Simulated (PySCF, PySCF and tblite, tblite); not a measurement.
# C₆H₈O₂: conformers and averaged spectra

Aim: find the conformers of C₆H₈O₂ (`CO[C@@H]1C=CC(=O)C1`), weigh them, and average their properties.

Computed with tblite 0.8.0 (tight binding) and PySCF 2.14.0 (DFT, with response routines of our own); each step states its level. Atoms count from 0 throughout.

## 1. The molecule as given

16 atoms, charge 0, multiplicity 1; geometry from: MMFF94s geometry.

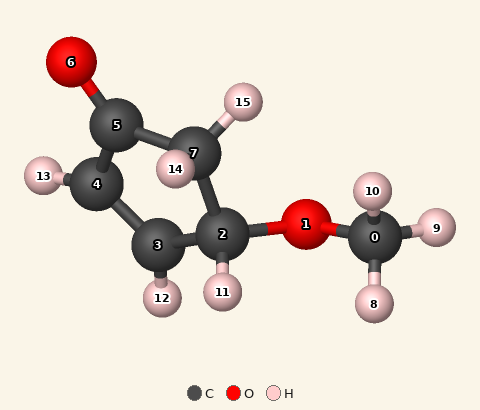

The starting geometry (carbon dark grey, oxygen red, hydrogen pink), atoms numbered.

## 2. GFN2-xTB relaxation, conformer 1

The job: settings as JSON, then the geometry in Å.

```
{"job": {"xc": "GFN2-xTB", "basis": "xTB", "kind": "relax"}, "charge": 0, "multiplicity": 1}
C     -2.366700     0.013200    -0.446700
O     -1.080100     0.525800    -0.733500
C     -0.175700     0.373700     0.380500
C      0.981700     1.282800     0.110000
C      2.158200     0.652200     0.030700
C      1.865000    -0.771500     0.215300
O      2.741500    -1.624600     0.200500
C      0.417600    -1.022000     0.458500
H     -2.828900     0.572300     0.376400
H     -2.995400     0.143500    -1.335500
H     -2.340200    -1.050800    -0.201300
H     -0.681900     0.660700     1.315300
H      0.855600     2.345500     0.012600
H      3.141100     1.057400    -0.169500
H      0.281100    -1.446200     1.455000
H      0.019600    -1.703000    -0.298200
```

Run with:

```
$ OMP_NUM_THREADS=1 python ens_run.py task.json out
```

This one command runs the whole study; its stages follow in the order run.

Output:

```text
step      E/eV     max force
  0    -680.62182    3.006
  1    -680.68234    3.071
  2    -680.74276    0.526
  3    -680.76253    0.522
  4    -680.77693    0.349
  5    -680.78042    0.145
  6    -680.78193    0.098
  7    -680.78299    0.101
  8    -680.78402    0.068
  9    -680.78478    0.054
 10    -680.78530    0.064
 11    -680.78564    0.058
 12    -680.78594    0.046
 13    -680.78631    0.053
 14    -680.78683    0.071
 15    -680.78749    0.067
 16    -680.78813    0.055
 17    -680.78860    0.049
 18    -680.78894    0.046
 19    -680.78925    0.052
 20    -680.78956    0.043
 21    -680.78984    0.054
 22    -680.79014    0.051
 23    -680.79054    0.052
 24    -680.79112    0.062
 25    -680.79185    0.073
 26    -680.79267    0.097
 27    -680.79359    0.102
 28    -680.79476    0.115
 29    -680.79632    0.128
 30    -680.79807    0.108
 31    -680.79966    0.115
 32    -680.80109    0.100
 33    -680.80259    0.122
 34    -680.80351    0.136
 35    -680.80423    0.142
 36    -680.80479    0.040
 37    -680.80508    0.040
 38    -680.80508    0.040
 39    -680.80518    0.046
 40    -680.80543    0.050
 41    -680.80577    0.041
 42    -680.80598    0.043
 43    -680.80620    0.042
 44    -680.80637    0.034
 45    -680.80654    0.031
 46    -680.80668    0.025
 47    -680.80677    0.026
 48    -680.80687    0.025
 49    -680.80699    0.030
 50    -680.80711    0.031
 51    -680.80722    0.024
 52    -680.80731    0.020
 53    -680.80741    0.028
 54    -680.80751    0.032
 55    -680.80761    0.025
 56    -680.80767    0.023
 57    -680.80773    0.023
 58    -680.80777    0.019
 59    -680.80782    0.017
 60    -680.80784    0.011
 61    -680.80786    0.009
 62    -680.80788    0.009
 63    -680.80789    0.009
 64    -680.80791    0.010
 65    -680.80792    0.010
 66    -680.80794    0.011
 67    -680.80795    0.012
 68    -680.80798    0.015
 69    -680.80802    0.021
 70    -680.80808    0.027
 71    -680.80815    0.025
 72    -680.80824    0.018
 73    -680.80830    0.015
 74    -680.80834    0.018
 75    -680.80837    0.016
 76    -680.80839    0.011
 77    -680.80841    0.009
 78    -680.80842    0.009
 79    -680.80843    0.011
 80    -680.80844    0.009
 81    -680.80845    0.005
 82    -680.80845    0.004
 83    -680.80845    0.004
 84    -680.80846    0.004
 85    -680.80846    0.005
 86    -680.80846    0.005
 87    -680.80847    0.006
 88    -680.80847    0.006
 89    -680.80848    0.007
 90    -680.80849    0.007
 91    -680.80850    0.007
 92    -680.80850    0.007
 93    -680.80851    0.005
 94    -680.80851    0.006
 95    -680.80852    0.005
 96    -680.80852    0.004
 97    -680.80852    0.004
 98    -680.80853    0.004
 99    -680.80853    0.005
100    -680.80853    0.005
101    -680.80854    0.004
102    -680.80854    0.003
```

Gain 0.187 eV; displacement 0.21 Å root mean square.

GFN2-xTB relaxation, conformer 2:

The job: settings as JSON, then the geometry in Å.

```
{"job": {"xc": "GFN2-xTB", "basis": "xTB", "kind": "relax"}, "charge": 0, "multiplicity": 1}
C      1.943800     0.611600    -0.276600
O      1.259200    -0.284800    -1.154200
C     -0.088600    -0.588800    -0.843000
C     -0.948600     0.654600    -0.823000
C     -1.558800     0.859300     0.361000
C     -1.170000    -0.258800     1.219700
O     -1.520800    -0.337600     2.383900
C     -0.315400    -1.264300     0.505500
H      2.981100     0.680800    -0.603500
H      1.494500     1.614200    -0.331600
H      1.928800     0.259800     0.756600
H     -0.453400    -1.249000    -1.645100
H     -1.040100     1.304600    -1.660200
H     -2.201900     1.663900     0.650600
H     -0.912700    -2.176700     0.386500
H      0.595400    -1.479900     1.061900
```

Output:

```text
step      E/eV     max force
  0    -680.62728    2.520
  1    -680.67810    2.482
  2    -680.74065    0.542
  3    -680.77294    0.650
  4    -680.78764    0.676
  5    -680.79320    0.219
  6    -680.79670    0.220
  7    -680.79889    0.239
  8    -680.80083    0.119
  9    -680.80166    0.059
 10    -680.80209    0.054
 11    -680.80231    0.042
 12    -680.80246    0.031
 13    -680.80246    0.031
 14    -680.80254    0.029
 15    -680.80277    0.044
 16    -680.80290    0.041
 17    -680.80321    0.064
 18    -680.80348    0.072
 19    -680.80372    0.053
 20    -680.80397    0.040
 21    -680.80419    0.046
 22    -680.80438    0.041
 23    -680.80458    0.039
 24    -680.80477    0.051
 25    -680.80491    0.051
 26    -680.80500    0.032
 27    -680.80509    0.024
 28    -680.80517    0.034
 29    -680.80526    0.043
 30    -680.80535    0.038
 31    -680.80549    0.035
 32    -680.80566    0.038
 33    -680.80579    0.028
 34    -680.80586    0.019
 35    -680.80590    0.022
 36    -680.80596    0.026
 37    -680.80605    0.040
 38    -680.80618    0.042
 39    -680.80630    0.028
 40    -680.80638    0.022
 41    -680.80646    0.022
 42    -680.80652    0.028
 43    -680.80659    0.025
 44    -680.80663    0.013
 45    -680.80666    0.015
 46    -680.80671    0.019
 47    -680.80676    0.025
 48    -680.80683    0.023
 49    -680.80690    0.026
 50    -680.80698    0.030
 51    -680.80710    0.036
 52    -680.80726    0.035
 53    -680.80741    0.034
 54    -680.80756    0.031
 55    -680.80770    0.032
 56    -680.80788    0.044
 57    -680.80809    0.046
 58    -680.80828    0.036
 59    -680.80840    0.029
 60    -680.80848    0.018
 61    -680.80853    0.022
 62    -680.80857    0.020
 63    -680.80861    0.019
 64    -680.80864    0.021
 65    -680.80866    0.013
 66    -680.80868    0.013
 67    -680.80869    0.012
 68    -680.80872    0.017
 69    -680.80875    0.022
 70    -680.80878    0.020
 71    -680.80881    0.018
 72    -680.80884    0.018
 73    -680.80886    0.013
 74    -680.80889    0.010
 75    -680.80890    0.007
 76    -680.80891    0.007
 77    -680.80892    0.008
 78    -680.80893    0.005
 79    -680.80893    0.005
 80    -680.80893    0.004
```

The energy fell by 0.182 eV, and the atoms moved 0.13 Å (root mean square).

## 3. Shieldings, conformer 1: CAM-B3LYP/pcSseg-1 in cyclohexane

The job: settings as JSON, then the geometry in Å.

```
{"job": {"xc": "CAM-B3LYP", "basis": "pcSseg-1", "solvent": "cyclohexane", "kind": "nmr", "pop": true}, "charge": 0, "multiplicity": 1}
C     -2.411514     0.006944    -0.355375
O     -1.176492     0.593102    -0.683773
C     -0.178149     0.410812     0.293171
C      1.003799     1.287456    -0.014608
C      2.158367     0.630485     0.048782
C      1.934314    -0.788872     0.373639
O      2.765972    -1.625212     0.617450
C      0.428477    -1.002956     0.354719
H     -2.802545     0.409968     0.587343
H     -3.091903     0.257576    -1.166441
H     -2.335930    -1.082602    -0.269163
H     -0.584861     0.693095     1.281985
H      0.858254     2.326464    -0.251921
H      3.143363     1.035638    -0.098912
H      0.105368    -1.594572     1.209873
H      0.175879    -1.548382    -0.556727
```

Output:

```text
coarse grid: 13648 points
cycle   1  E = -383.3829377781  dE =  1.564e+00  |g| = 9.693e-01  |ddm| = 3.600e+00
cycle   2  E = -383.1539555297  dE =  2.290e-01  |g| = 1.522e+00  |ddm| = 2.372e+00
cycle   3  E = -383.5594399192  dE = -4.055e-01  |g| = 1.311e-01  |ddm| = 1.610e+00
cycle   4  E = -383.5622288299  dE = -2.789e-03  |g| = 7.202e-02  |ddm| = 1.390e-01
cycle   5  E = -383.5631158960  dE = -8.871e-04  |g| = 1.601e-02  |ddm| = 6.394e-02
cycle   6  E = -383.5631693130  dE = -5.342e-05  |g| = 4.793e-03  |ddm| = 1.596e-02
cycle   7  E = -383.5631754570  dE = -6.144e-06  |g| = 1.156e-03  |ddm| = 7.764e-03
final grid: 132640 points
cycle   8  E = -383.6515426807  dE = -3.321e-05  |g| = 5.305e-03  |ddm| = 1.942e-02
cycle   9  E = -383.6515387812  dE =  3.899e-06  |g| = 7.318e-03  |ddm| = 8.731e-03
cycle  10  E = -383.6515484324  dE = -9.651e-06  |g| = 8.810e-04  |ddm| = 5.752e-03
cycle  11  E = -383.6515485720  dE = -1.396e-07  |g| = 2.153e-04  |ddm| = 7.155e-04
cycle  12  E = -383.6515485800  dE = -8.010e-09  |g| = 1.122e-04  |ddm| = 3.124e-04
cycle  13  E = -383.6515485824  dE = -2.437e-09  |g| = 1.750e-05  |ddm| = 8.902e-05
cycle  14  E = -383.6515485826  dE = -1.646e-10  |g| = 6.582e-06  |ddm| = 5.014e-05
converged SCF energy = -383.6515485826

GIAO shielding tensors (ppm)
atom      isotropic    diamagn.    paramagn.     s11        s22        s33       span
  0 C      124.507     243.059    -118.552     91.506    100.691    181.324     89.818
  1 O      292.308     398.515    -106.207    248.785    289.382    338.755     89.970
  2 C      100.691     245.480    -144.788     73.396     86.926    141.752     68.356
  3 C        8.283     254.215    -245.932   -123.155      7.212    140.791    263.946
  4 C       40.728     255.830    -215.102    -60.467     46.601    136.050    196.517
  5 C      -29.912     249.363    -279.275   -106.809    -46.094     63.168    169.978
  6 O     -274.036     397.235    -671.271   -828.554   -350.941    357.387   1185.941
  7 C      138.496     252.134    -113.638    123.528    138.633    153.328     29.800
  8 H       28.365      28.849      -0.485     24.691     26.205     34.198      9.507
  9 H       27.801      28.089      -0.288     23.859     25.466     34.078     10.219
 10 H       28.205      29.816      -1.612     24.011     26.770     33.834      9.823
 11 H       27.216      31.516      -4.301     24.589     26.781     30.276      5.687
 12 H       23.885      30.904      -7.019     19.960     24.586     27.107      7.147
 13 H       25.517      30.344      -4.827     24.068     24.842     27.640      3.573
 14 H       29.161      30.982      -1.821     25.283     28.835     33.367      8.085
 15 H       29.500      31.302      -1.803     25.661     29.460     33.378      7.717
```

Wall time 94 s (1 thread of Intel Xeon at 2.50GHz, shared host); peak memory 0.97 GiB.

Key values: HOMO -8.64 eV, LUMO -0.32 eV; dipole 3.81 D.

Orbitals, density, ELF and potential are computed afterwards from the orbital file.

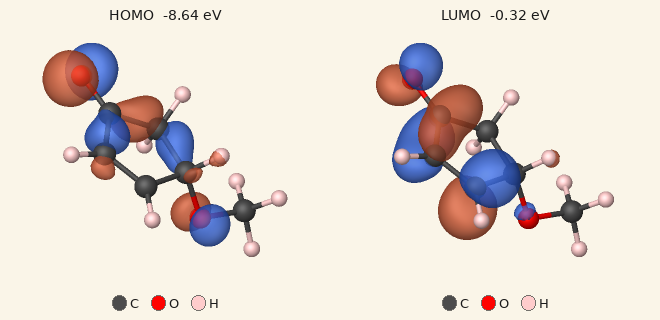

CAM-B3LYP/pcSseg-1 orbitals near the gap, drawn at the value that encloses 70 % of each; the two colours are the two signs.

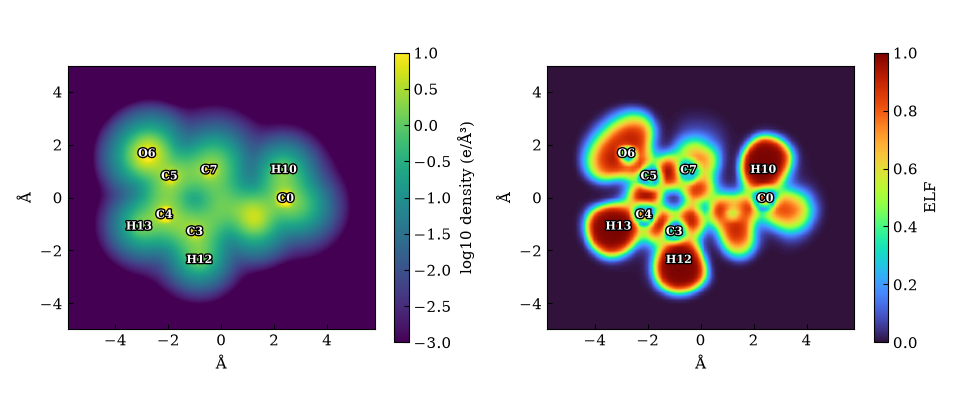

Density (left) and ELF (right) in a plane through or near 9 of the atoms.

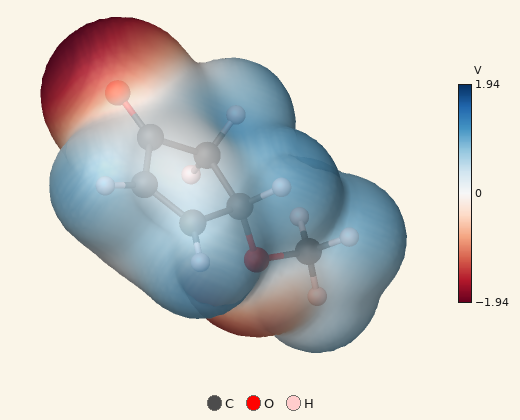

Electrostatic potential on the surface of density 0.002 e/bohr³; red is low, blue high. It runs from -1.94 V near O6 to 1.10 V near H12.

## 4. Shieldings, conformer 2: CAM-B3LYP/pcSseg-1 in cyclohexane

The job: settings as JSON, then the geometry in Å.

```
{"job": {"xc": "CAM-B3LYP", "basis": "pcSseg-1", "solvent": "cyclohexane", "kind": "nmr", "pop": false}, "charge": 0, "multiplicity": 1}
C      1.944281     0.614602    -0.356384
O      1.283137    -0.355673    -1.136903
C     -0.078629    -0.564729    -0.826376
C     -0.898693     0.699621    -0.760060
C     -1.552300     0.829936     0.390405
C     -1.279046    -0.310248     1.284622
O     -1.716019    -0.485225     2.393572
C     -0.343171    -1.241517     0.532130
H      2.989629     0.572624    -0.655888
H      1.551927     1.619485    -0.546366
H      1.868905     0.407160     0.715608
H     -0.433137    -1.192526    -1.653460
H     -0.905752     1.390203    -1.586646
H     -2.201379     1.637132     0.680114
H     -0.815603    -2.217297     0.420907
H      0.578252    -1.394604     1.093315
```

Output:

```text
coarse grid: 13648 points
cycle   1  E = -383.3791467021  dE =  1.559e+00  |g| = 9.721e-01  |ddm| = 3.577e+00
cycle   2  E = -383.1421669347  dE =  2.370e-01  |g| = 1.537e+00  |ddm| = 2.425e+00
cycle   3  E = -383.5565868589  dE = -4.144e-01  |g| = 1.287e-01  |ddm| = 1.640e+00
cycle   4  E = -383.5592924464  dE = -2.706e-03  |g| = 7.130e-02  |ddm| = 1.343e-01
cycle   5  E = -383.5601539607  dE = -8.615e-04  |g| = 1.617e-02  |ddm| = 6.270e-02
cycle   6  E = -383.5602075548  dE = -5.359e-05  |g| = 4.966e-03  |ddm| = 1.660e-02
cycle   7  E = -383.5602137194  dE = -6.165e-06  |g| = 1.144e-03  |ddm| = 7.276e-03
final grid: 132640 points
cycle   8  E = -383.6490589362  dE = -3.437e-05  |g| = 5.448e-03  |ddm| = 1.985e-02
cycle   9  E = -383.6490550839  dE =  3.852e-06  |g| = 7.399e-03  |ddm| = 8.779e-03
cycle  10  E = -383.6490650044  dE = -9.921e-06  |g| = 9.155e-04  |ddm| = 5.825e-03
cycle  11  E = -383.6490651514  dE = -1.469e-07  |g| = 2.375e-04  |ddm| = 7.598e-04
cycle  12  E = -383.6490651609  dE = -9.506e-09  |g| = 1.156e-04  |ddm| = 3.361e-04
cycle  13  E = -383.6490651634  dE = -2.538e-09  |g| = 1.898e-05  |ddm| = 9.382e-05
cycle  14  E = -383.6490651636  dE = -1.543e-10  |g| = 5.834e-06  |ddm| = 4.757e-05
converged SCF energy = -383.6490651636

GIAO shielding tensors (ppm)
atom      isotropic    diamagn.    paramagn.     s11        s22        s33       span
  0 C      132.296     245.100    -112.804    103.828    113.131    179.930     76.103
  1 O      312.170     395.897     -83.727    270.865    307.001    358.645     87.780
  2 C      103.852     244.004    -140.151     74.353     98.432    138.772     64.420
  3 C        7.019     256.910    -249.891   -124.677      1.009    144.725    269.402
  4 C       37.335     255.294    -217.959    -68.149     45.772    134.380    202.529
  5 C      -31.362     248.903    -280.265   -109.834    -48.803     64.550    174.384
  6 O     -281.437     398.310    -679.747   -846.571   -357.846    360.105   1206.677
  7 C      144.022     252.702    -108.680    126.050    138.714    167.301     41.251
  8 H       28.126      28.411      -0.285     24.101     25.843     34.434     10.333
  9 H       28.612      30.246      -1.634     24.363     27.202     34.271      9.908
 10 H       28.657      30.726      -2.070     24.670     27.417     33.884      9.214
 11 H       26.498      29.971      -3.473     22.729     25.930     30.835      8.106
 12 H       23.768      31.753      -7.986     19.650     24.997     26.656      7.006
 13 H       25.423      30.963      -5.540     23.669     24.890     27.709      4.040
 14 H       29.268      29.583      -0.315     25.387     28.196     34.221      8.834
 15 H       29.267      31.082      -1.815     25.446     29.606     32.749      7.303
```

Run time: 72 s. Hardware: 1 thread of Intel Xeon at 2.50GHz, shared host; peak memory 1.1 GiB.

This run: HOMO -8.60 eV, LUMO -0.45 eV; dipole 2.98 D.

## 5. Couplings, conformer 1: B3LYP/6-31G*+pcJ-1

The job: settings as JSON, then the geometry in Å.

```
{"job": {"xc": "B3LYP", "basis": {"default": "6-31G*", "H": "pcJ-1"}, "nuclei": ["H", "F", "P", "Si", "B"], "kind": "j"}, "charge": 0, "multiplicity": 1}
C     -2.411514     0.006944    -0.355375
O     -1.176492     0.593102    -0.683773
C     -0.178149     0.410812     0.293171
C      1.003799     1.287456    -0.014608
C      2.158367     0.630485     0.048782
C      1.934314    -0.788872     0.373639
O      2.765972    -1.625212     0.617450
C      0.428477    -1.002956     0.354719
H     -2.802545     0.409968     0.587343
H     -3.091903     0.257576    -1.166441
H     -2.335930    -1.082602    -0.269163
H     -0.584861     0.693095     1.281985
H      0.858254     2.326464    -0.251921
H      3.143363     1.035638    -0.098912
H      0.105368    -1.594572     1.209873
H      0.175879    -1.548382    -0.556727
```

Output:

```text
coarse grid: 13648 points
cycle   1  E = -383.7408867120  dE =  1.316e+00  |g| = 9.722e-01  |ddm| = 3.727e+00
cycle   2  E = -383.1490757924  dE =  5.918e-01  |g| = 1.955e+00  |ddm| = 3.011e+00
cycle   3  E = -383.9147583078  dE = -7.657e-01  |g| = 2.854e-01  |ddm| = 2.341e+00
cycle   4  E = -383.9321484117  dE = -1.739e-02  |g| = 1.046e-01  |ddm| = 3.599e-01
cycle   5  E = -383.9340165052  dE = -1.868e-03  |g| = 4.040e-02  |ddm| = 1.097e-01
cycle   6  E = -383.9343635964  dE = -3.471e-04  |g| = 7.682e-03  |ddm| = 3.870e-02
cycle   7  E = -383.9343752617  dE = -1.167e-05  |g| = 3.700e-03  |ddm| = 9.022e-03
cycle   8  E = -383.9343783019  dE = -3.040e-06  |g| = 8.278e-04  |ddm| = 3.295e-03
final grid: 132640 points
cycle   9  E = -383.8688653181  dE = -3.727e-05  |g| = 7.276e-03  |ddm| = 2.786e-02
cycle  10  E = -383.8688428072  dE =  2.251e-05  |g| = 1.256e-02  |ddm| = 1.682e-02
cycle  11  E = -383.8688770343  dE = -3.423e-05  |g| = 2.624e-03  |ddm| = 1.245e-02
cycle  12  E = -383.8688784400  dE = -1.406e-06  |g| = 2.641e-04  |ddm| = 2.354e-03
cycle  13  E = -383.8688784480  dE = -8.036e-09  |g| = 1.726e-04  |ddm| = 3.472e-04
cycle  14  E = -383.8688784538  dE = -5.729e-09  |g| = 2.687e-05  |ddm| = 1.554e-04
cycle  15  E = -383.8688784539  dE = -1.355e-10  |g| = 1.069e-05  |ddm| = 3.206e-05
converged SCF energy = -383.8688784539

Indirect spin-spin couplings (Hz)
  i      j    bonds     total        FC       PSO       DSO        SD
  8 H    9 H    2    -12.256   -11.633     1.966    -2.589         -
  8 H   10 H    2     -8.614    -8.100     1.832    -2.346         -
  8 H   11 H    4      0.982     0.342    -1.324     1.964         -
  8 H   12 H    5     -0.179    -0.006     0.432    -0.606         -
  8 H   13 H    6     -0.335     0.005     0.710    -1.050         -
  8 H   15 H    5     -0.325    -0.050     0.646    -0.921         -
  9 H   10 H    2    -11.899   -11.302     1.948    -2.546         -
  9 H   11 H    4     -0.867    -0.307     1.188    -1.748         -
  9 H   12 H    5     -0.294    -0.049     0.593    -0.837         -
  9 H   14 H    5     -0.152     0.206     0.810    -1.169         -
  9 H   15 H    5     -0.198     0.002     0.389    -0.589         -
 10 H   11 H    4      0.525     0.607     0.254    -0.336         -
 10 H   12 H    5     -0.356     0.055     0.970    -1.381         -
 10 H   13 H    6     -0.342     0.008     0.722    -1.072         -
 10 H   14 H    5      0.836     0.476    -0.822     1.182         -
 10 H   15 H    5      0.441    -0.158    -1.369     1.967         -
 11 H   12 H    3      2.849     2.985     0.576    -0.712         -
 11 H   13 H    4     -3.029    -2.442     1.059    -1.647         -
 11 H   14 H    3      6.447     6.148    -0.418     0.718         -
 11 H   15 H    3      1.915     2.589     1.491    -2.165         -
 12 H   13 H    3      6.439     6.945     0.481    -0.987         -
 12 H   14 H    4     -0.426     0.206     1.312    -1.943         -
 12 H   15 H    4     -0.486     0.052     1.129    -1.667         -
 13 H   14 H    4     -0.663    -0.004     1.280    -1.940         -
 13 H   15 H    4     -0.517     0.036     1.075    -1.628         -
 14 H   15 H    2    -18.787   -18.667     1.707    -1.826         -
```

Run time: 56 s. Hardware: 1 thread of Intel Xeon at 2.50GHz, shared host; peak memory 0.9 GiB.

This run: HOMO -6.59 eV, LUMO -1.40 eV; dipole 3.15 D.

[end of part 1 of 2]
